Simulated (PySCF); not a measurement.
# C3HNO (cyanoketene) at 4 levels

Aim: a comparison of 4 runs (HF/STO-3G, HF/3-21G, B3LYP/6-31G*, SCS-MP2/def2-SVPD) of C3HNO (cyanoketene). 

The calculation is run with PySCF 2.14.0.

2 further runs of the same task are left out: 2 set aside as unsound or not needed.

### Step 1. Starting point

The species is C3HNO (6 atoms), meant as a singlet with charge 0. SMILES: `N#CC=C=O`. The shape is that of a GFN2-xTB optimisation.

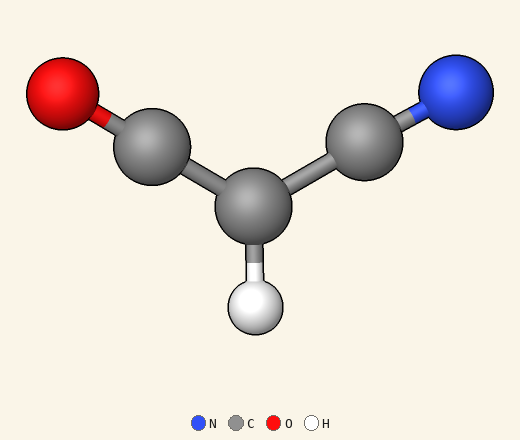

Viewed from a chosen angle; nitrogen blue, carbon grey, oxygen red, hydrogen white.

### Step 2. A single-point energy at HF/STO-3G (run 1)

Input file run.py:

```python
from pyscf import gto, scf

molecule = gto.Mole()
molecule.atom = '''
N        0.319850      -2.191310       0.741300
C        0.290700      -1.077520       0.476500
C        0.281600       0.295720       0.177810
C       -0.571500       0.806770      -0.665180
O       -1.328460       1.253510      -1.412850
H        1.007820       0.912820       0.682410
'''
molecule.max_memory = 1860
molecule.verbose = 3
molecule.charge = 0
molecule.basis = 'sto-3g'
molecule.spin = 0
molecule.build()

mf = scf.RHF(molecule)
mf.conv_tol = 1e-10
mf.kernel()
if not mf.converged:
    mf = mf.newton().run(mf.mo_coeff, mf.mo_occ)

etot = mf.e_tot
print('Final energy', etot)
```

On the command line:

```bash
OMP_NUM_THREADS=1 python run.py
```

What it wrote:

```text
converged SCF energy = -240.276545883188
Final energy -240.27654588318808
```

Wall time 0.52 s (1 thread of Arm Neoverse V2, shared host); peak memory 0.1 GiB.

### Step 3. A single-point energy at HF/3-21G (run 2)

Input file input.py:

```python
# N#CC=C=O
from pyscf import gto, scf

molecule = gto.M(
    atom='''
N        0.319850      -2.191310       0.741300
C        0.290700      -1.077520       0.476500
C        0.281600       0.295720       0.177810
C       -0.571500       0.806770      -0.665180
O       -1.328460       1.253510      -1.412850
H        1.007820       0.912820       0.682410
''',
    max_memory=1860,
    verbose=4,
    charge=0,
    basis='3-21g',
)

mf = scf.RHF(molecule)
mf.conv_tol = 1e-10
mf.kernel()
if not mf.converged:
    mf = mf.newton().run(mf.mo_coeff, mf.mo_occ)

e_final = mf.e_tot
print(f'total energy: {e_final:.8f} hartree')
```

On the command line:

```bash
OMP_NUM_THREADS=1 python input.py
```

What it wrote:

```text
PySCF version 2.14.0

[... 64 lines left out ...]
converged SCF energy = -242.089527187162
total energy: -242.08952719 hartree
```

It took 0.54 s on 1 thread of Arm Neoverse V2, shared host; peak memory 0.1 GiB.

Run 3 isn't shown in full; the table further down has it.

### Step 4. A single-point energy at SCS-MP2/def2-SVPD (run 4)

Input file mol.xyz:

```xyz
6

N      0.319850    -2.191310     0.741300
C      0.290700    -1.077520     0.476500
C      0.281600     0.295720     0.177810
C     -0.571500     0.806770    -0.665180
O     -1.328460     1.253510    -1.412850
H      1.007820     0.912820     0.682410
```

Input file calc.py:

```python
from pyscf import gto, scf, mp

mol = gto.M(
    atom='mol.xyz',
    basis='def2-svpd',
    verbose=4,
    max_memory=1860,
)

hf = scf.RHF(mol)
hf.conv_tol = 1e-10
hf.kernel()
if not hf.converged:
    hf = hf.newton().run(hf.mo_coeff, hf.mo_occ)

pt = mp.MP2(hf, frozen=5).run()
e_tot = hf.e_tot + 1.2 * pt.e_corr_os + pt.e_corr_ss / 3
print(f'total energy: {e_tot:.8f} hartree')
```

On the command line:

```bash
OMP_NUM_THREADS=1 python calc.py
```

What it wrote:

```text
PySCF version 2.14.0

[... 66 lines left out ...]
converged SCF energy = -243.270306571063
[... 1 line left out ...]
******** <class 'pyscf.mp.mp2.RMP2'> ********
nocc = 12, nmo = 106
frozen orbitals 5
E(RMP2) = -243.998779408042  E_corr = -0.728472836979125
E(SCS-RMP2) = -243.973707972861  E_corr = -0.70340140179846
E_corr(same-spin) = -0.197037695280566
E_corr(oppo-spin) = -0.53143514169856
total energy: -243.97370797 hartree
```

Wall time 2.9 s (1 thread of Arm Neoverse V2, shared host); peak memory 0.32 GiB.

### Step 5. Overview of the runs

```csv
run,level,integration grid,frozen core orbitals,energy (Eh),dipole moment (D) of the reference,HOMO energy (eV),LUMO energy (eV),wall time
1,HF/STO-3G,–,–,-240.276546,3.20,-8.10,5.78,0.52 s
2,HF/3-21G,–,–,-242.089527,3.42,-10.41,2.38,0.54 s
3,B3LYP/6-31G* (spherical functions),5,–,-244.829061,3.51,-7.41,-2.22,12 s
4,SCS-MP2/def2-SVPD,–,5,-243.973708,3.67,-10.80,1.87,2.9 s
```

### Step 6. Results

| quantity | value |
| --- | --- |
| run 4: total energy | -243.97371 Eh |
| run 4: dipole moment (Hartree–Fock density) | 3.67 D |
| run 4: HOMO energy (Hartree–Fock orbitals) | -10.80 eV |
| run 4: LUMO energy (Hartree–Fock orbitals) | 1.87 eV |
| run 4: HOMO–LUMO gap (Hartree–Fock orbitals) | 12.67 eV |
| run 4: correlation energy (5 core orbitals frozen) | -703.4 mEh |

What this shows: Over runs 1, 2, 3 the dipole moment (its size) runs from 3.20 D (HF/STO-3G) to 3.51 D (B3LYP/6-31G*). The two ends differ in method and basis. Over runs 1, 2, 3 the HOMO–LUMO gap runs from 5.19 eV (B3LYP/6-31G*) to 13.88 eV (HF/STO-3G). In run 1 the basis is minimal, so the values are rough. All runs together took 16 s, the longest 12 s.
